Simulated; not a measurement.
**BiSb: response at fixed volumes**

This session takes BiSb and sets out to find the volume at zero pressure and compute its response at set volumes.

Program: an electronic-structure code. Level of theory: DFT PBE, scalar-relativistic, plane waves, PAW. These are calculated values, not measurements.

1 further run of the same task is left out (it didn't finish).

## (1) The starting structure

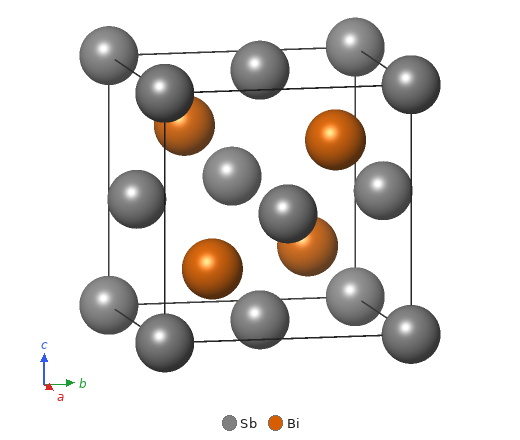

The starting structure, seen slightly off an axis (antimony grey, bismuth orange). Atoms on the faces are drawn again on the opposite ones. The cell drawn here is the conventional one.

Coordinates:

```cif
data_structure
_symmetry_space_group_name_H-M 'F-43m'
_symmetry_Int_Tables_number 216
_cell_length_a 6.5721
_cell_length_b 6.5721
_cell_length_c 6.5721
_cell_angle_alpha 90.000
_cell_angle_beta 90.000
_cell_angle_gamma 90.000
_cell_volume 283.86
loop_
_atom_site_label
_atom_site_type_symbol
_atom_site_symmetry_multiplicity
_atom_site_Wyckoff_symbol
_atom_site_fract_x
_atom_site_fract_y
_atom_site_fract_z
_atom_site_occupancy
Sb1 Sb 4 a 0.00000 0.00000 0.00000 1
Bi1 Bi 4 d 0.25000 0.25000 0.75000 1
```

This is a trial structure built by rule; it need not be a known or stable form of this composition.

This is a trial structure, the zincblende prototype, and another one may lie lower.

## (2) Seeking zero pressure, try 1

Input file input.yaml:

```yaml
crystal:
  lattice:
    - [0.0, 3.2860467921, 3.2860467921]
    - [3.2860467921, 0.0, 3.2860467921]
    - [3.2860467921, 3.2860467921, 0.0]
  atoms:
    - { symbol: Sb, position: [0.0, 0.0, 0.0] }
    - { symbol: Bi, position: [0.25, 0.25, 0.25] }
basis:
  ecutwfc: 420
kpoints:
  mp_grid: { grid: [4, 4, 4] }
hamiltonian:
  xc: pbe
scf:
  occupations: { method: gaussian, width: 0.05 }
output:
  forces: true
  stress: true
  eigenvalues: true
```

Command:

```
$ dft run input.yaml --threads 1 --pin off --max-ram 1228MiB --backend cpu --events-out ev --progress --plain --runs-dir out
```

The log of the run, cut to the lines that bear on the results:

```text
[...]
SCF converged after 6 iterations
Free energy (F): -18880.147523 eV
[...]
E sigma→0 (E₀):  -18880.146200 eV
Entropy (-TS):   -0.002645 eV (-1.322 meV/atom)
Fermi energy:    8.792123 eV
[...]
--- Forces (eV/Å), atoms counted from 1 ---
  atom   1  Sb    -0.00000000     0.00000000     0.00000000
  atom   2  Bi     0.00000000    -0.00000000     0.00000000
[...]
--- Stress (GPa, compression-positive) ---
       11.435500      -0.000000       0.000000
        0.000000      11.435500       0.000000
       -0.000000       0.000000      11.435500
  P = ⅓ Tr σ = 11.4355 GPa (114.355 kbar)
--- Band table (eV; the first three rows and the last of 8) ---
  k-point 0: bands = ["-20.2953", "-20.2953", "-20.2953", "-20.2728", "-20.2728", "-14.2650", "-14.2650", "-14.2650", "-14.2211", "-14.2211", "-4.5975", "3.5173", "7.1043", "7.1043", "7.1043", "9.5727", "9.5727", "9.5727", "12.5135"]
[...]
```

Run time: 4.7 s. Hardware: 1 thread of Intel Xeon Platinum 8259CL at 2.50GHz (Skylake/Cascade Lake), shared host; peak memory 0.37 GiB.

## (3) Coarse point 2 of the search for the rest volume

input.yaml, as its differences from that of step 2:

```diff
@@ -2,5 +2,5 @@
   lattice:
-    - [0.0, 3.2860467921, 3.2860467921]
-    - [3.2860467921, 0.0, 3.2860467921]
-    - [3.2860467921, 3.2860467921, 0.0]
+    - [0.0, 3.3872783699, 3.3872783699]
+    - [3.3872783699, 0.0, 3.3872783699]
+    - [3.3872783699, 3.3872783699, 0.0]
   atoms:
```

Command:

```
$ dft run input.yaml --threads 1 --pin off --max-ram 1228MiB --backend cpu --events-out ev --progress --plain --runs-dir out
```

The log of the run, cut to the lines that bear on the results:

```text
[...]
SCF converged after 6 iterations
Free energy (F): -18880.501447 eV
[...]
E sigma→0 (E₀):  -18880.500125 eV
Entropy (-TS):   -0.002645 eV (-1.322 meV/atom)
Fermi energy:    7.552849 eV
[...]
--- Forces (eV/Å), atoms counted from 1 ---
  atom   1  Sb    -0.00000000     0.00000000    -0.00000000
  atom   2  Bi     0.00000000    -0.00000000     0.00000000
[...]
--- Stress (GPa, compression-positive) ---
        5.748387      -0.000000      -0.000000
       -0.000000       5.748387       0.000000
       -0.000000       0.000000       5.748387
  P = ⅓ Tr σ = 5.7484 GPa (57.484 kbar)
--- Band table (eV; the first three rows and the last of 8) ---
  k-point 0: bands = ["-21.3292", "-21.3292", "-21.3292", "-21.3139", "-21.3139", "-15.3218", "-15.3218", "-15.3218", "-15.2919", "-15.2919", "-5.1856", "1.8815", "6.0303", "6.0303", "6.0303", "8.4201", "8.4201", "8.4201", "11.3466"]
[...]
```

Wall time 1.8 s (1 thread of Intel Xeon Platinum 8259CL at 2.50GHz (Skylake/Cascade Lake), shared host); peak memory 0.39 GiB.

## (4) Seeking zero pressure, try 3

input.yaml, as its differences from that of step 3:

```diff
@@ -2,5 +2,5 @@
   lattice:
-    - [0.0, 3.3872783699, 3.3872783699]
-    - [3.3872783699, 0.0, 3.3872783699]
-    - [3.3872783699, 3.3872783699, 0.0]
+    - [0.0, 3.5719891747, 3.5719891747]
+    - [3.5719891747, 0.0, 3.5719891747]
+    - [3.5719891747, 3.5719891747, 0.0]
   atoms:
```

Command:

```
$ dft run input.yaml --threads 1 --pin off --max-ram 1228MiB --backend cpu --events-out ev --progress --plain --runs-dir out
```

The log of the run, cut to the lines that bear on the results:

```text
[...]
SCF converged after 6 iterations
Free energy (F): -18880.683169 eV
[...]
E sigma→0 (E₀):  -18880.681847 eV
Entropy (-TS):   -0.002645 eV (-1.322 meV/atom)
Fermi energy:    5.805840 eV
[...]
--- Forces (eV/Å), atoms counted from 1 ---
  atom   1  Sb    -0.00000000     0.00000000     0.00000000
  atom   2  Bi     0.00000000    -0.00000000     0.00000000
[...]
--- Stress (GPa, compression-positive) ---
       -0.623050       0.000000      -0.000000
       -0.000000      -0.623050       0.000000
       -0.000000       0.000000      -0.623050
  P = ⅓ Tr σ = -0.6230 GPa (-6.230 kbar)
--- Band table (eV; the first three rows and the last of 8) ---
  k-point 0: bands = ["-23.0175", "-23.0175", "-23.0175", "-23.0107", "-23.0107", "-17.0090", "-17.0090", "-17.0090", "-16.9956", "-16.9956", "-6.1449", "-0.6287", "4.3883", "4.3883", "4.3883", "6.6150", "6.6150", "6.6150", "9.5219"]
[...]
```

Wall time 2 s (1 thread of Intel Xeon Platinum 8259CL at 2.50GHz (Skylake/Cascade Lake), shared host); peak memory 0.4 GiB.

## (5) Coarse point 4 of the search for the rest volume

input.yaml, as its differences from that of step 4:

```diff
@@ -2,5 +2,5 @@
   lattice:
-    - [0.0, 3.5719891747, 3.5719891747]
-    - [3.5719891747, 0.0, 3.5719891747]
-    - [3.5719891747, 3.5719891747, 0.0]
+    - [0.0, 3.5462709574, 3.5462709574]
+    - [3.5462709574, 0.0, 3.5462709574]
+    - [3.5462709574, 3.5462709574, 0.0]
   atoms:
```

Command:

```
$ dft run input.yaml --threads 1 --pin off --max-ram 1228MiB --backend cpu --events-out ev --progress --plain --runs-dir out
```

The log of the run, cut to the lines that bear on the results:

```text
[...]
SCF converged after 6 iterations
Free energy (F): -18880.686806 eV
[...]
E sigma→0 (E₀):  -18880.685483 eV
Entropy (-TS):   -0.002645 eV (-1.322 meV/atom)
Fermi energy:    6.022758 eV
[...]
--- Forces (eV/Å), atoms counted from 1 ---
  atom   1  Sb    -0.00000000     0.00000000    -0.00000000
  atom   2  Bi     0.00000000    -0.00000000     0.00000000
[...]
--- Stress (GPa, compression-positive) ---
        0.033838       0.000000       0.000000
        0.000000       0.033838       0.000000
       -0.000000       0.000000       0.033838
  P = ⅓ Tr σ = 0.0338 GPa (0.338 kbar)
--- Band table (eV; the first three rows and the last of 8) ---
  k-point 0: bands = ["-22.7972", "-22.7972", "-22.7972", "-22.7895", "-22.7895", "-16.7891", "-16.7891", "-16.7891", "-16.7739", "-16.7739", "-6.0180", "-0.3114", "4.5961", "4.5961", "4.5961", "6.8464", "6.8464", "6.8464", "9.7554"]
[...]
```

Wall time 1.8 s (1 thread of Intel Xeon Platinum 8259CL at 2.50GHz (Skylake/Cascade Lake), shared host); peak memory 0.4 GiB.

Symmetry fixes shape and atoms, so only the volume is sought, on a coarse mesh:

```tsv
try	volume (Å³/atom)	pressure (GPa)
1	35.483	11.44
2	38.864	5.75
3	45.575	-0.62
4	44.598	0.03
```

## (6) Single point at 0.966 V0

Input file input.yaml:

```yaml
crystal:
  lattice:
    - [0.0, 3.5056, 3.5056]
    - [3.5056, 0.0, 3.5056]
    - [3.5056, 3.5056, 0.0]
  atoms:
    - { symbol: Sb, position: [0.0, 0.0, 0.0] }
    - { symbol: Bi, position: [0.25, 0.25, 0.25] }
basis:
  ecutwfc: 420
kpoints:
  mp_grid: { grid: [10, 10, 10] }
hamiltonian:
  xc: pbe
scf:
  occupations: { method: fermi_dirac, width: 0.15 }
output:
  forces: true
  stress: true
  eigenvalues: true
```

Command:

```
$ dft run input.yaml --threads 1 --pin off --max-ram 1228MiB --backend cpu --events-out ev --progress --plain --runs-dir out
```

The log of the run, cut to the lines that bear on the results:

```text
Warning: RAYON_NUM_THREADS=1 ignored (pool sized by the plan → 1); use --threads N
[...]
Pseudopotentials: kind: paw
Pseudopotential: Sb, paw, valence charge 15, recommended cutoff 420 eV (normal), Sb.paw
Pseudopotential: Bi, paw, valence charge 15, recommended cutoff 420 eV (normal), Bi.paw
Functional definition: PBE
[...]
Crystal: 2 atoms, lattice volume = 86.162 Å³
Basis set: ecut = 420 eV, 1687 PW (Γ), exchange–correlation on 72×72×72 points (8 copies of the dense FFT grid, shifted against one another)
Bands: 19, of which v1, the nominal top of the filled ones, is band 15 counted from 1 (14 counted from 0)
Symmetry: 24 space group operations
Space group: F-43m (ITA 216), of the structure as read, at distance tolerance 4.4e-5 Å
k-points: 47 of 1000 (time reversal used)
[...]
SCF iter   1: F=—  HF=-18880.598777 eV  |F-HF|=—  |Δ(HF+E_count)|=         —  Δρ=1.03e-3  dr2=1.21e-3  ethr=1.77e-3  ⟨swp⟩=5.9  Hψ=4556  notcnv=0
[...]
SCF iter   7: F=-18880.598093 eV  HF=-18880.598093 eV  |F-HF|=3.37e-8  |Δ(HF+E_count)|=   6.76e-7  Δρ=5.60e-6  dr2=2.56e-8  ethr=3.33e-10  ⟨swp⟩=6.8  Hψ=4434  notcnv=0
[...]
SCF converged after 7 iterations
Free energy (F): -18880.598093 eV
[...]
E sigma→0 (E₀):  -18880.558319 eV
Entropy (-TS):   -0.079548 eV (-39.774 meV/atom)
Fermi energy:    6.559420 eV
[...]
--- Forces (eV/Å), atoms counted from 1 ---
  atom   1  Sb    -0.00000000     0.00000000     0.00000000
  atom   2  Bi     0.00000000     0.00000000     0.00000000
[...]
--- Stress (GPa, compression-positive) ---
        1.897637       0.000000      -0.000000
        0.000000       1.897637       0.000000
       -0.000000       0.000000       1.897637
  P = ⅓ Tr σ = 1.8976 GPa (18.976 kbar)
--- Band table (eV; the first three rows and the last of 47) ---
  k-point 0: bands = ["-22.3637", "-22.3637", "-22.3637", "-22.3546", "-22.3546", "-16.4025", "-16.4025", "-16.4025", "-16.3844", "-16.3844", "-5.7863", "0.2514", "4.9671", "4.9671", "4.9671", "7.2455", "7.2455", "7.2455", "10.1700"]
[...]
```

Wall time 7.1 s (1 thread of Intel Xeon Platinum 8259CL at 2.50GHz (Skylake/Cascade Lake), shared host); peak memory 0.46 GiB.

## (7) Variant: xc lda, occupations.method methfessel_paxton, occupations.width 0.1, preconditioner local_kerker, ecutwfc left out

Input file input.yaml:

```yaml
crystal:
  lattice:
    - [0.0, 3.5056, 3.5056]
    - [3.5056, 0.0, 3.5056]
    - [3.5056, 3.5056, 0.0]
  atoms:
    - { symbol: Sb, position: [0.0, 0.0, 0.0] }
    - { symbol: Bi, position: [0.25, 0.25, 0.25] }
kpoints:
  mp_grid: { grid: [10, 10, 10] }
hamiltonian:
  xc: lda
scf:
  occupations: { method: methfessel_paxton, width: 0.1 }
  mixing: { preconditioner: local_kerker }
output:
  forces: true
  eigenvalues: true
  stress: true
```

Command:

```
$ dft run input.yaml --threads 1 --pin off --max-ram 1228MiB --backend cpu --events-out ev --progress --plain --runs-dir out
```

The log of the run, cut to the lines that bear on the results:

```text
Warning: RAYON_NUM_THREADS=1 ignored (pool sized by the plan → 1); use --threads N
[...]
[... 3 set-up lines as earlier in the session ...]
Functional definition: SPW92
[...]
Crystal: 2 atoms, lattice volume = 86.162 Å³
Basis set: ecut = 420 eV, 1687 PW (Γ)
Bands: 19, of which v1, the nominal top of the filled ones, is band 15 counted from 1 (14 counted from 0)
[... 2 set-up lines as earlier in the session ...]
k-points: 47 of 1000 (time reversal used)
[...]
SCF iter   1: F=—  HF=-18421.014306 eV  |F-HF|=—  |Δ(HF+E_count)|=         —  Δρ=3.95e-3  dr2=5.73e-3  ethr=1.77e-3  ⟨swp⟩=6.1  Hψ=4743  notcnv=0
[...]
SCF converged after 6 iterations
Stability not checked: this state was not tested for a lower state beside it, because cold or Methfessel-Paxton smearing, or corrected tetrahedra, fill the levels in a way that the test cannot read (fill_not_monotonic; see scf.lower_state_search)
Free energy (F): -18421.011156 eV
[...]
E sigma→0 (E₀):  -18421.011049 eV
Entropy (-TS):   -0.000427 eV (-0.213 meV/atom)
Fermi energy:    6.172409 eV
[...]
--- Forces (eV/Å), atoms counted from 1 ---
  atom   1  Sb    -0.00000000     0.00000000    -0.00000000
  atom   2  Bi     0.00000000    -0.00000000    -0.00000000
[...]
--- Stress (GPa, compression-positive) ---
       -0.761410       0.000000      -0.000000
       -0.000000      -0.761410       0.000000
       -0.000000       0.000000      -0.761410
  P = ⅓ Tr σ = -0.7614 GPa (-7.614 kbar)
--- Band table (eV; the first three rows and the last of 47) ---
  k-point 0: bands = ["-22.5973", "-22.5973", "-22.5973", "-22.5869", "-22.5869", "-16.6160", "-16.6160", "-16.6160", "-16.5956", "-16.5956", "-6.1782", "-0.2176", "4.6519", "4.6519", "4.6519", "6.9070", "6.9070", "6.9070", "9.7010"]
[...]
```

Wall time 7.5 s (1 thread of Intel Xeon Platinum 8259CL at 2.50GHz (Skylake/Cascade Lake), shared host); peak memory 0.44 GiB.

```tsv
run	ending	energy change	pressure (GPa)	gap (eV)	force (eV/Å)	cycles	time
step 6	converged	-	1.9	0.00	0.00	7	7.1 s
variant	converged	not comparable	-0.8	0.00	0.00	6	7.5 s
```

Total energies don't compare across a change of functional; the pressure goes from 1.9 to -0.8 GPa. The smearing changed too.

## (8) Phonons at Γ at 0.966 V0

input.yaml, as its differences from that of step 6:

```diff
@@ -17,4 +17,5 @@
 output:
-  forces: true
-  stress: true
   eigenvalues: true
+phonons:
+  method: dfpt
+  eigenvectors: true
```

Command:

```
$ dft run input.yaml --threads 1 --pin off --max-ram 1228MiB --backend cpu --events-out ev --progress --plain --runs-dir out
```

The log of the run, cut to the lines that bear on the results:

```text
Warning: RAYON_NUM_THREADS=1 ignored (pool sized by the plan → 1); use --threads N
zone centre: on kpoints.mp_grid the ground state, and the responses unless they are solved on pairs of k-points, stand on 102 of the mesh's 1000 k-points, reduced under 8 symmetry operations, with k and −k counted as one. Each operation leaves every solved displacement unchanged or reverses it
[...]
[... 4 set-up lines as earlier in the session ...]
[...]
Crystal: 2 atoms, lattice volume = 86.162 Å³
Basis set: ecut = 420 eV, 1687 PW (Γ), exchange–correlation on 72×72×72 points (8 copies of the dense FFT grid, shifted against one another)
Bands: 19, of which v1, the nominal top of the filled ones, is band 15 counted from 1 (14 counted from 0)
[...]
SCF converged after 11 iterations
Free energy (F): -18880.598093 eV
[...]
E sigma→0 (E₀):  -18880.558319 eV
Entropy (-TS):   -0.079548 eV (-39.774 meV/atom)
Fermi energy:    6.559436 eV
[...]
--- Band table (eV; the first three rows and the last of 102) ---
  k-point 0: bands = ["-22.3638", "-22.3638", "-22.3638", "-22.3547", "-22.3547", "-16.4027", "-16.4027", "-16.4027", "-16.3846", "-16.3846", "-5.7863", "0.2514", "4.9671", "4.9671", "4.9671", "7.2455", "7.2455", "7.2455", "10.1703"]
[...]
--- Phonons (Γ-DFPT): 2 representative perturbations + reference, on 102 of 1000 k-points (Σ response iterations 6) ---
  k mesh reduced under 8 symmetry operations, with k and −k counted as one. Each operation leaves every solved displacement unchanged or reverses it
  ASR residual: 6.335e-5 → 0.000e0 eV/Å²; symmetrization residual: 5.584e-5 eV/Å²
  ASR residual per site (eV/Å²): 6.33e-5 4.53e-5
  Γ frequencies (cm⁻¹): 0.00 0.00 0.00 127.47 127.47 127.47
  non-analytic LO–TO correction: not included (Born effective charges unavailable; polar crystals: no LO–TO splitting at Γ)
```

Run time: 59 s. Hardware: 1 thread of Intel Xeon Platinum 8259CL at 2.50GHz (Skylake/Cascade Lake), shared host; peak memory 0.9 GiB.

The optical modes at Γ, the three translations left out (i: imaginary):

```tsv
cm⁻¹	THz	modes
127	3.82	3
```

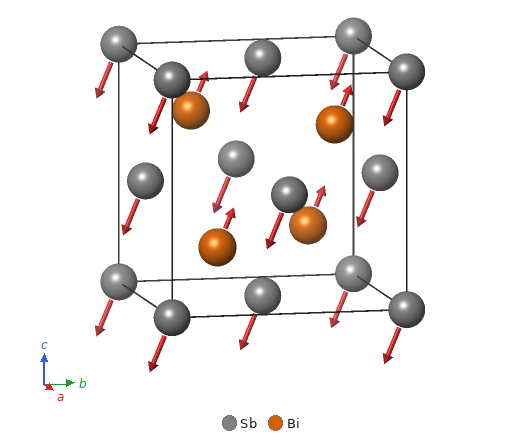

Displacements in the lowest optical mode (127 cm⁻¹), as red arrows in proportion to each atom's move. It is one member of a degenerate level, so its direction within the level is arbitrary.

## (9) Single point at 1.028 V0

Input file input.yaml:

```yaml
crystal:
  lattice:
    - [0.0, 3.5791, 3.5791]
    - [3.5791, 0.0, 3.5791]
    - [3.5791, 3.5791, 0.0]
  atoms:
    - { symbol: Sb, position: [0.0, 0.0, 0.0] }
    - { symbol: Bi, position: [0.25, 0.25, 0.25] }
basis:
  ecutwfc: 420
kpoints:
  mp_grid: { grid: [10, 10, 10] }
hamiltonian:
  xc: pbe
scf:
  occupations: { method: fermi_dirac, width: 0.15 }
output:
  forces: true
  stress: true
  eigenvalues: true
```

Command:

```
$ dft run input.yaml --threads 1 --pin off --max-ram 1228MiB --backend cpu --events-out ev --progress --plain --runs-dir out
```

The log of the run, cut to the lines that bear on the results:

```text
Warning: RAYON_NUM_THREADS=1 ignored (pool sized by the plan → 1); use --threads N
[...]
[... 4 set-up lines as earlier in the session ...]
[...]
Crystal: 2 atoms, lattice volume = 91.696 Å³
Basis set: ecut = 420 eV, 1807 PW (Γ), exchange–correlation on 72×72×72 points (8 copies of the dense FFT grid, shifted against one another)
Bands: 19, of which v1, the nominal top of the filled ones, is band 15 counted from 1 (14 counted from 0)
[... 1 set-up line as earlier in the session ...]
Space group: F-43m (ITA 216), of the structure as read, at distance tolerance 4.5e-5 Å
k-points: 47 of 1000 (time reversal used)
[...]
SCF iter   1: F=—  HF=-18880.626293 eV  |F-HF|=—  |Δ(HF+E_count)|=         —  Δρ=1.03e-3  dr2=1.41e-3  ethr=1.77e-3  ⟨swp⟩=5.9  Hψ=4528  notcnv=0
[...]
SCF iter   7: F=-18880.625336 eV  HF=-18880.625336 eV  |F-HF|=1.05e-8  |Δ(HF+E_count)|=   3.49e-8  Δρ=4.52e-6  dr2=1.32e-8  ethr=3.33e-10  ⟨swp⟩=5.8  Hψ=3936  notcnv=0
[...]
SCF converged after 7 iterations
Free energy (F): -18880.625336 eV
[...]
E sigma→0 (E₀):  -18880.585603 eV
Entropy (-TS):   -0.079465 eV (-39.733 meV/atom)
Fermi energy:    5.863676 eV
[...]
--- Forces (eV/Å), atoms counted from 1 ---
  atom   1  Sb    -0.00000000     0.00000000    -0.00000000
  atom   2  Bi     0.00000000    -0.00000000    -0.00000000
[...]
--- Stress (GPa, compression-positive) ---
       -0.209009       0.000000      -0.000000
       -0.000000      -0.209009       0.000000
       -0.000000       0.000000      -0.209009
  P = ⅓ Tr σ = -0.2090 GPa (-2.090 kbar)
--- Band table (eV; the first three rows and the last of 47) ---
  k-point 0: bands = ["-23.0003", "-23.0003", "-23.0003", "-22.9938", "-22.9938", "-17.0468", "-17.0468", "-17.0468", "-17.0339", "-17.0339", "-6.1556", "-0.6740", "4.3602", "4.3602", "4.3602", "6.5721", "6.5721", "6.5721", "9.4930"]
[...]
```

Run time: 6.9 s. Hardware: 1 thread of Intel Xeon Platinum 8259CL at 2.50GHz (Skylake/Cascade Lake), shared host; peak memory 0.46 GiB.

(Continued in part 2 of 2.)
